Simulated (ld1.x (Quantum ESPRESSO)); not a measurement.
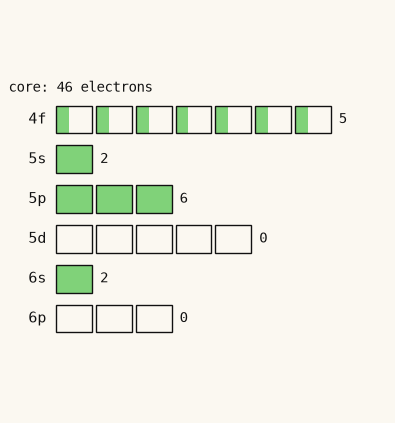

**Figure 1.** The valence shells of the reference configuration: a box for each of the 2l + 1 orbitals, shaded by the share of the shell that is filled, with the electron count at the right.

## Run report: Pm, pseudopotential generation (part 1 of 2)

System: promethium (Pm, Z = 61), core [Kr] 4d10, reference valence 4f5 5s2 5p6 5d0 6s2 6p0, valence charge 15.
Method: PAW potential, PBE, fully relativistic, made with ld1.x (Quantum ESPRESSO) 7.5.

## Output
```
     Program LD1 v.7.5
     --------------------------- All-electron run ----------------------------

     Pm
     dirac relativistic calculation

     atomic number is 61.00
     dft =PBE   lsd =0 sic =0 latt =0  beta=0.20 tr2=1.0E-14
     Exchange-correlation= PBE
                           (   1   4   3   4   0   0   0)
     mesh =1259 r(mesh) = 100.89962 a.u. xmin = -7.00 dx = 0.01250
     1 Ry =  13.60569312 eV, c = 137.03599908

     n l j   nl                  e(Ry)          e(Ha)          e(eV)
     Spin orbit split results
     1 0 0.5 1S 1( 2.00)     -3306.0583     -1653.0291    -44981.2145
     2 0 0.5 2S 1( 2.00)      -537.2700      -268.6350     -7309.9301
     2 1 0.5 2P 1( 2.00)      -508.7459      -254.3729     -6921.8402
     2 1 1.5 2P 1( 4.00)      -467.5682      -233.7841     -6361.5900
     3 0 0.5 3S 1( 2.00)      -117.1603       -58.5802     -1594.0477
     3 1 0.5 3P 1( 2.00)      -104.9404       -52.4702     -1427.7864
     3 1 1.5 3P 1( 4.00)       -96.6600       -48.3300     -1315.1269
     4 0 0.5 4S 1( 2.00)       -23.2953       -11.6476      -316.9481
     4 1 0.5 4P 1( 2.00)       -18.6472        -9.3236      -253.7080
     4 1 1.5 4P 1( 4.00)       -16.8403        -8.4201      -229.1236
     3 2 1.5 3D 1( 4.00)       -75.4402       -37.7201     -1026.4162
     3 2 2.5 3D 1( 6.00)       -73.6459       -36.8230     -1002.0037
     5 0 0.5 5S 1( 2.00)        -3.0730        -1.5365       -41.8104
     5 1 0.5 5P 1( 2.00)        -1.8341        -0.9171       -24.9546
     5 1 1.5 5P 1( 4.00)        -1.5941        -0.7970       -21.6885
     4 2 1.5 4D 1( 4.00)        -9.2006        -4.6003      -125.1799
     4 2 2.5 4D 1( 6.00)        -8.8794        -4.4397      -120.8105
     4 3 2.5 4F 1( 2.14)        -0.1776        -0.0888        -2.4163
     4 3 3.5 4F 1( 2.86)        -0.1431        -0.0716        -1.9472
     5 2 1.5 5D 1( 0.00)        -0.1403        -0.0701        -1.9085
     5 2 2.5 5D 1( 0.00)        -0.1276        -0.0638        -1.7357
     6 0 0.5 6S 1( 2.00)        -0.2604        -0.1302        -3.5423
     6 1 0.5 6P 1( 0.00)        -0.0989        -0.0494        -1.3455
     6 1 1.5 6P 1( 0.00)        -0.0859        -0.0430        -1.1693
     Averaged results
     1 0     1S 1( 2.00)     -3306.0583     -1653.0291    -44981.2145
     2 0     2S 1( 2.00)      -537.2700      -268.6350     -7309.9301
     2 1     2P 1( 6.00)      -481.2941      -240.6471     -6548.3401
     3 0     3S 1( 2.00)      -117.1603       -58.5802     -1594.0477
     3 1     3P 1( 6.00)       -99.4202       -49.7101     -1352.6801
     4 0     4S 1( 2.00)       -23.2953       -11.6476      -316.9481
     4 1     4P 1( 6.00)       -17.4426        -8.7213      -237.3184
     3 2     3D 1(10.00)       -74.3636       -37.1818     -1011.7687
     5 0     5S 1( 2.00)        -3.0730        -1.5365       -41.8104
     5 1     5P 1( 6.00)        -1.6741        -0.8370       -22.7772
     4 2     4D 1(10.00)        -9.0079        -4.5039      -122.5583
     4 3     4F 1( 5.00)        -0.1579        -0.0789        -2.1482
     5 2     5D 1( 0.00)        -0.1327        -0.0663        -1.8048
     6 0     6S 1( 2.00)        -0.2604        -0.1302        -3.5423
     6 1     6P 1( 0.00)        -0.0903        -0.0451        -1.2280

     final scf error:  8.5E-15 reached in  31 iterations

     Etot =  -20054.260813 Ry,  -10027.130407 Ha, -272852.118431 eV

     Ekin =   21687.668308 Ry,   10843.834154 Ha,  295075.759555 eV
     Encl =  -49069.927786 Ry,  -24534.963893 Ha, -667630.379023 eV
     Eh   =    7787.350447 Ry,    3893.675224 Ha,  105952.300428 eV
     Exc  =    -459.351783 Ry,    -229.675891 Ha,   -6249.799390 eV

     normalization and overlap integrals

     s(1S/1S) =  1.000000  <r> =   0.0232  <r2> =    0.0007  r(max) =   0.0148
     s(2S/2S) =  1.000000  <r> =   0.0984  <r2> =    0.0115  r(max) =   0.0843
     s(2P/2P) =  1.000000  <r> =   0.0824  <r2> =    0.0084  r(max) =   0.0640
     s(2P/2P) =  1.000000  <r> =   0.0890  <r2> =    0.0096  r(max) =   0.0690
     s(3S/3S) =  1.000000  <r> =   0.2601  <r2> =    0.0774  r(max) =   0.2379
     s(3P/3P) =  1.000000  <r> =   0.2498  <r2> =    0.0725  r(max) =   0.2263
     s(3P/3P) =  1.000000  <r> =   0.2624  <r2> =    0.0798  r(max) =   0.2379
     s(4S/4S) =  1.000000  <r> =   0.5928  <r2> =    0.3968  r(max) =   0.5497
     s(4P/4P) =  1.000000  <r> =   0.6081  <r2> =    0.4208  r(max) =   0.5566
     s(4P/4P) =  1.000000  <r> =   0.6366  <r2> =    0.4611  r(max) =   0.5852
     s(3D/3D) =  1.000000  <r> =   0.2339  <r2> =    0.0645  r(max) =   0.1900
     s(3D/3D) =  1.000000  <r> =   0.2378  <r2> =    0.0665  r(max) =   0.1924
     s(5S/5S) =  1.000000  <r> =   1.4413  <r2> =    2.3381  r(max) =   1.2861
     s(5P/5P) =  1.000000  <r> =   1.6296  <r2> =    3.0200  r(max) =   1.4214
     s(5P/5P) =  1.000000  <r> =   1.7245  <r2> =    3.3859  r(max) =   1.4943
     s(4D/4D) =  1.000000  <r> =   0.6824  <r2> =    0.5407  r(max) =   0.6000
     s(4D/4D) =  1.000000  <r> =   0.6926  <r2> =    0.5569  r(max) =   0.6075
     s(4F/4F) =  1.000000  <r> =   1.0565  <r2> =    1.5839  r(max) =   0.6307
     s(4F/4F) =  1.000000  <r> =   1.0804  <r2> =    1.6798  r(max) =   0.6387
     s(5D/5D) =  1.000000  <r> =   3.2600  <r2> =   13.3220  r(max) =   2.1741
     s(5D/5D) =  1.000000  <r> =   3.3816  <r2> =   14.3655  r(max) =   2.2292
     s(6S/6S) =  1.000000  <r> =   4.3780  <r2> =   21.7747  r(max) =   3.7215
     s(6P/6P) =  1.000000  <r> =   5.8706  <r2> =   39.6418  r(max) =   4.8386
     s(6P/6P) =  1.000000  <r> =   6.2045  <r2> =   44.2684  r(max) =   5.0867

     ------------------------ End of All-electron run ------------------------

     --------------------- Generating PAW atomic setup --------------------

      Generating local potential from pseudized AE potential:
      Matching radius rcloc =   1.2000
      Enforcing V''(0)=0 (lloc=-2)

      Local pseudo, rcloc= 1.208 Estimated cut-off energy=    21.62 Ry

      Computing core charge for nlcc:

       r > 0.94 : true rho core
      Core charge pseudized with two Bessel functions
      Integrated core pseudo-charge :  24.53

     Fully relativistic calculation: |psi|^2

     Wfc 5S LC norm =  0.99977019 SC norm =  0.00022968 missing  0.00000012
     Speed at rcutus      0.368 a.u.,  v/c =  0.002684,  (v/c)^2 = -0.00000720

     Wfc 6S LC norm =  0.99997622 SC norm =  0.00002209 missing  0.00000169
     Speed at rcutus      0.385 a.u.,  v/c =  0.002808,  (v/c)^2 =  0.00000788

     Wfc 5P LC norm =  0.99982038 SC norm =  0.00017947 missing  0.00000015
     Speed at rcutus      0.296 a.u.,  v/c =  0.002157,  (v/c)^2 = -0.00000465

     Wfc 5P LC norm =  0.99983878 SC norm =  0.00016050 missing  0.00000073
     Speed at rcutus      0.265 a.u.,  v/c =  0.001932,  (v/c)^2 = -0.00000373

     Wfc 6P LC norm =  0.99998748 SC norm =  0.00001167 missing  0.00000085
     Speed at rcutus      0.199 a.u.,  v/c =  0.001454,  (v/c)^2 =  0.00000211

     Wfc 6P LC norm =  0.99998868 SC norm =  0.00000932 missing  0.00000200
     Speed at rcutus      0.151 a.u.,  v/c =  0.001098,  (v/c)^2 =  0.00000121

     Wfc 5D LC norm =  0.99995049 SC norm =  0.00004927 missing  0.00000025
     Speed at rcutus      0.564 a.u.,  v/c =  0.004118,  (v/c)^2 =  0.00001696

     Wfc 5D LC norm =  0.99995388 SC norm =  0.00004107 missing  0.00000505
     Speed at rcutus      0.561 a.u.,  v/c =  0.004091,  (v/c)^2 =  0.00001674

     Wfc 4F LC norm =  0.99959640 SC norm =  0.00040359 missing  0.00000001
     Speed at rcutus      1.067 a.u.,  v/c =  0.007783,  (v/c)^2 =  0.00006057

     Wfc 4F LC norm =  0.99960551 SC norm =  0.00039392 missing  0.00000056
     Speed at rcutus      1.082 a.u.,  v/c =  0.007894,  (v/c)^2 =  0.00006231
      Wfc-us  5S rcutus= 2.558  Estimated cut-off energy=     8.65 Ry
      Wfc-us  6S rcutus= 2.558  Estimated cut-off energy=    17.59 Ry
      Wfc-us  5P rcutus= 2.622  Estimated cut-off energy=    12.46 Ry
      Wfc-us  5P rcutus= 2.622  Estimated cut-off energy=    12.32 Ry
      Wfc-us  6P rcutus= 2.622  Estimated cut-off energy=    23.07 Ry
      Wfc-us  6P rcutus= 2.622  Estimated cut-off energy=    22.47 Ry
      Wfc-us  5D rcutus= 2.622  Estimated cut-off energy=    16.37 Ry
      Wfc-us  5D rcutus= 2.622  Estimated cut-off energy=    16.32 Ry
      Wfc-us  5D rcutus= 2.622  Estimated cut-off energy=    29.84 Ry
      Wfc-us  5D rcutus= 2.622  Estimated cut-off energy=    29.58 Ry
      Wfc-us  4F rcutus= 1.551  Estimated cut-off energy=    65.82 Ry
      Wfc-us  4F rcutus= 1.551  Estimated cut-off energy=    65.76 Ry
      Wfc-us  4F rcutus= 1.551  Estimated cut-off energy=    93.21 Ry
      Wfc-us  4F rcutus= 1.551  Estimated cut-off energy=    90.49 Ry

     Required augmentation: PSQ   radius:    0.900000

     Q pseudized with Bessel functions
     Expected ecutrho=     657.6595 due to l1=  3   l2=  3

     Estimated PAW energy = -570.998766 Ryd

     The PAW screened D coefficients
     7.59686     5.62195     0.00000     0.00000     0.00000     0.00000
     0.00000     0.00000     0.00000     0.00000     0.00000     0.00000
     0.00000     0.00000
     5.62195     3.58059     0.00000     0.00000     0.00000     0.00000
     0.00000     0.00000     0.00000     0.00000     0.00000     0.00000
     0.00000     0.00000
     0.00000     0.00000     1.15232     0.00000     1.25271     0.00000
     0.00000     0.00000     0.00000     0.00000     0.00000     0.00000
     0.00000     0.00000
     0.00000     0.00000     0.00000     1.55971     0.00000     1.02885
     0.00000     0.00000     0.00000     0.00000     0.00000     0.00000
     0.00000     0.00000
     0.00000     0.00000     1.25271     0.00000     0.69831     0.00000
     0.00000     0.00000     0.00000     0.00000     0.00000     0.00000
     0.00000     0.00000
     0.00000     0.00000     0.00000     1.02885     0.00000     0.46629
     0.00000     0.00000     0.00000     0.00000     0.00000     0.00000
     0.00000     0.00000
     0.00000     0.00000     0.00000     0.00000     0.00000     0.00000
     0.22366     0.00000     0.53719     0.00000     0.00000     0.00000
     0.00000     0.00000
     0.00000     0.00000     0.00000     0.00000     0.00000     0.00000
     0.00000     0.21845     0.00000     0.50598     0.00000     0.00000
     0.00000     0.00000
     0.00000     0.00000     0.00000     0.00000     0.00000     0.00000
     0.53719     0.00000     0.70620     0.00000     0.00000     0.00000
     0.00000     0.00000
     0.00000     0.00000     0.00000     0.00000     0.00000     0.00000
     0.00000     0.50598     0.00000     0.70276     0.00000     0.00000
     0.00000     0.00000
     0.00000     0.00000     0.00000     0.00000     0.00000     0.00000
     0.00000     0.00000     0.00000     0.00000    -1.46921     0.00000
    -0.77065     0.00000
     0.00000     0.00000     0.00000     0.00000     0.00000     0.00000
     0.00000     0.00000     0.00000     0.00000     0.00000    -1.43767
     0.00000    -0.74183
     0.00000     0.00000     0.00000     0.00000     0.00000     0.00000
     0.00000     0.00000     0.00000     0.00000    -0.77065     0.00000
    -0.45895     0.00000
     0.00000     0.00000     0.00000     0.00000     0.00000     0.00000
     0.00000     0.00000     0.00000     0.00000     0.00000    -0.74183
     0.00000    -0.40950

     The PAW descreened D coefficients (US)
     2.55089     0.17080     0.00000     0.00000     0.00000     0.00000
     0.00000     0.00000     0.00000     0.00000     0.00000     0.00000
     0.00000     0.00000
     0.17080    -0.63375     0.00000     0.00000     0.00000     0.00000
     0.00000     0.00000     0.00000     0.00000     0.00000     0.00000
     0.00000     0.00000
     0.00000     0.00000     2.29079     0.00000     0.05385     0.00000
     0.00000     0.00000     0.00000     0.00000     0.00000     0.00000
     0.00000     0.00000
     0.00000     0.00000     0.00000     1.89679     0.00000     0.12439
     0.00000     0.00000     0.00000     0.00000     0.00000     0.00000
     0.00000     0.00000
     0.00000     0.00000     0.05385     0.00000    -0.45026     0.00000
     0.00000     0.00000     0.00000     0.00000     0.00000     0.00000
     0.00000     0.00000
     0.00000     0.00000     0.00000     0.12439     0.00000    -0.21339
     0.00000     0.00000     0.00000     0.00000     0.00000     0.00000
     0.00000     0.00000
     0.00000     0.00000     0.00000     0.00000     0.00000     0.00000
     0.46130     0.00000     2.39713     0.00000     0.00000     0.00000
     0.00000     0.00000
     0.00000     0.00000     0.00000     0.00000     0.00000     0.00000
     0.00000     0.82399     0.00000     0.78405     0.00000     0.00000
     0.00000     0.00000
     0.00000     0.00000     0.00000     0.00000     0.00000     0.00000
     2.39713     0.00000    -1.56248     0.00000     0.00000     0.00000
     0.00000     0.00000
     0.00000     0.00000     0.00000     0.00000     0.00000     0.00000
     0.00000     0.78405     0.00000    -0.92789     0.00000     0.00000
     0.00000     0.00000
     0.00000     0.00000     0.00000     0.00000     0.00000     0.00000
     0.00000     0.00000     0.00000     0.00000     7.75358     0.00000
     4.75298     0.00000
     0.00000     0.00000     0.00000     0.00000     0.00000     0.00000
     0.00000     0.00000     0.00000     0.00000     0.00000     7.57072
     0.00000     4.72753
     0.00000     0.00000     0.00000     0.00000     0.00000     0.00000
     0.00000     0.00000     0.00000     0.00000     4.75298     0.00000
     2.86688     0.00000
     0.00000     0.00000     0.00000     0.00000     0.00000     0.00000
     0.00000     0.00000     0.00000     0.00000     0.00000     4.72753
     0.00000     2.93015

     ------------------- End of pseudopotential generation -------------------

     --------------------------- All-electron run ----------------------------

     Pm
     dirac relativistic calculation

     atomic number is 61.00
     dft = SLA  PW   PBX  PBC   lsd =0 sic =0 latt =0  beta=0.20 tr2=1.0E-14
     Exchange-correlation=  SLA  PW   PBX  PBC
                           (   1   4   3   4   0   0   0)
     mesh =1259 r(mesh) = 100.89962 a.u. xmin = -7.00 dx = 0.01250
     1 Ry =  13.60569312 eV, c = 137.03599908

     n l j   nl                  e(Ry)          e(Ha)          e(eV)
     Spin orbit split results
     1 0 0.5 1S 1( 2.00)     -3306.0583     -1653.0291    -44981.2145
     2 0 0.5 2S 1( 2.00)      -537.2700      -268.6350     -7309.9301
     2 1 0.5 2P 1( 2.00)      -508.7459      -254.3729     -6921.8402
     2 1 1.5 2P 1( 4.00)      -467.5682      -233.7841     -6361.5900
     3 0 0.5 3S 1( 2.00)      -117.1603       -58.5802     -1594.0477
     3 1 0.5 3P 1( 2.00)      -104.9404       -52.4702     -1427.7864
     3 1 1.5 3P 1( 4.00)       -96.6600       -48.3300     -1315.1269
     4 0 0.5 4S 1( 2.00)       -23.2953       -11.6476      -316.9481
     4 1 0.5 4P 1( 2.00)       -18.6472        -9.3236      -253.7080
     4 1 1.5 4P 1( 4.00)       -16.8403        -8.4201      -229.1236
     3 2 1.5 3D 1( 4.00)       -75.4402       -37.7201     -1026.4162
     3 2 2.5 3D 1( 6.00)       -73.6459       -36.8230     -1002.0037
     5 0 0.5 5S 1( 2.00)        -3.0730        -1.5365       -41.8104
     5 1 0.5 5P 1( 2.00)        -1.8341        -0.9171       -24.9546
     5 1 1.5 5P 1( 4.00)        -1.5941        -0.7970       -21.6885
     4 2 1.5 4D 1( 4.00)        -9.2006        -4.6003      -125.1799
     4 2 2.5 4D 1( 6.00)        -8.8794        -4.4397      -120.8105
     4 3 2.5 4F 1( 2.14)        -0.1776        -0.0888        -2.4163
     4 3 3.5 4F 1( 2.86)        -0.1431        -0.0716        -1.9472
     5 2 1.5 5D 1( 0.00)        -0.1403        -0.0701        -1.9085
     5 2 2.5 5D 1( 0.00)        -0.1276        -0.0638        -1.7357
     6 0 0.5 6S 1( 2.00)        -0.2604        -0.1302        -3.5423
     6 1 0.5 6P 1( 0.00)        -0.0989        -0.0494        -1.3455
     6 1 1.5 6P 1( 0.00)        -0.0859        -0.0430        -1.1693
     Averaged results
     1 0     1S 1( 2.00)     -3306.0583     -1653.0291    -44981.2145
     2 0     2S 1( 2.00)      -537.2700      -268.6350     -7309.9301
     2 1     2P 1( 6.00)      -481.2941      -240.6471     -6548.3401
     3 0     3S 1( 2.00)      -117.1603       -58.5802     -1594.0477
     3 1     3P 1( 6.00)       -99.4202       -49.7101     -1352.6801
     4 0     4S 1( 2.00)       -23.2953       -11.6476      -316.9481
     4 1     4P 1( 6.00)       -17.4426        -8.7213      -237.3184
     3 2     3D 1(10.00)       -74.3636       -37.1818     -1011.7687
     5 0     5S 1( 2.00)        -3.0730        -1.5365       -41.8104
     5 1     5P 1( 6.00)        -1.6741        -0.8370       -22.7772
     4 2     4D 1(10.00)        -9.0079        -4.5039      -122.5583
     4 3     4F 1( 5.00)        -0.1579        -0.0789        -2.1482
     5 2     5D 1( 0.00)        -0.1327        -0.0663        -1.8048
     6 0     6S 1( 2.00)        -0.2604        -0.1302        -3.5423
     6 1     6P 1( 0.00)        -0.0903        -0.0451        -1.2280

     final scf error:  8.5E-15 reached in  31 iterations

     Etot =  -20054.260813 Ry,  -10027.130407 Ha, -272852.118431 eV

     Ekin =   21687.668308 Ry,   10843.834154 Ha,  295075.759555 eV
     Encl =  -49069.927786 Ry,  -24534.963893 Ha, -667630.379023 eV
     Eh   =    7787.350447 Ry,    3893.675224 Ha,  105952.300428 eV
     Exc  =    -459.351783 Ry,    -229.675891 Ha,   -6249.799390 eV

     normalization and overlap integrals

     s(1S/1S) =  1.000000  <r> =   0.0232  <r2> =    0.0007  r(max) =   0.0148
     s(2S/2S) =  1.000000  <r> =   0.0984  <r2> =    0.0115  r(max) =   0.0843
     s(2P/2P) =  1.000000  <r> =   0.0824  <r2> =    0.0084  r(max) =   0.0640
     s(2P/2P) =  1.000000  <r> =   0.0890  <r2> =    0.0096  r(max) =   0.0690
     s(3S/3S) =  1.000000  <r> =   0.2601  <r2> =    0.0774  r(max) =   0.2379
     s(3P/3P) =  1.000000  <r> =   0.2498  <r2> =    0.0725  r(max) =   0.2263
     s(3P/3P) =  1.000000  <r> =   0.2624  <r2> =    0.0798  r(max) =   0.2379
     s(4S/4S) =  1.000000  <r> =   0.5928  <r2> =    0.3968  r(max) =   0.5497
     s(4P/4P) =  1.000000  <r> =   0.6081  <r2> =    0.4208  r(max) =   0.5566
     s(4P/4P) =  1.000000  <r> =   0.6366  <r2> =    0.4611  r(max) =   0.5852
     s(3D/3D) =  1.000000  <r> =   0.2339  <r2> =    0.0645  r(max) =   0.1900
     s(3D/3D) =  1.000000  <r> =   0.2378  <r2> =    0.0665  r(max) =   0.1924
     s(5S/5S) =  1.000000  <r> =   1.4413  <r2> =    2.3381  r(max) =   1.2861
     s(5P/5P) =  1.000000  <r> =   1.6296  <r2> =    3.0200  r(max) =   1.4214
     s(5P/5P) =  1.000000  <r> =   1.7245  <r2> =    3.3859  r(max) =   1.4943
     s(4D/4D) =  1.000000  <r> =   0.6824  <r2> =    0.5407  r(max) =   0.6000
     s(4D/4D) =  1.000000  <r> =   0.6926  <r2> =    0.5569  r(max) =   0.6075
     s(4F/4F) =  1.000000  <r> =   1.0565  <r2> =    1.5839  r(max) =   0.6307
     s(4F/4F) =  1.000000  <r> =   1.0804  <r2> =    1.6798  r(max) =   0.6387
     s(5D/5D) =  1.000000  <r> =   3.2600  <r2> =   13.3220  r(max) =   2.1741
     s(5D/5D) =  1.000000  <r> =   3.3816  <r2> =   14.3655  r(max) =   2.2292
     s(6S/6S) =  1.000000  <r> =   4.3780  <r2> =   21.7747  r(max) =   3.7215
     s(6P/6P) =  1.000000  <r> =   5.8706  <r2> =   39.6418  r(max) =   4.8386
     s(6P/6P) =  1.000000  <r> =   6.2045  <r2> =   44.2684  r(max) =   5.0867
```

(Continued in part 2.) Outcome of the run: generated.

The calculation behind this took 2.8 s of wall time on one thread (processor not recorded).
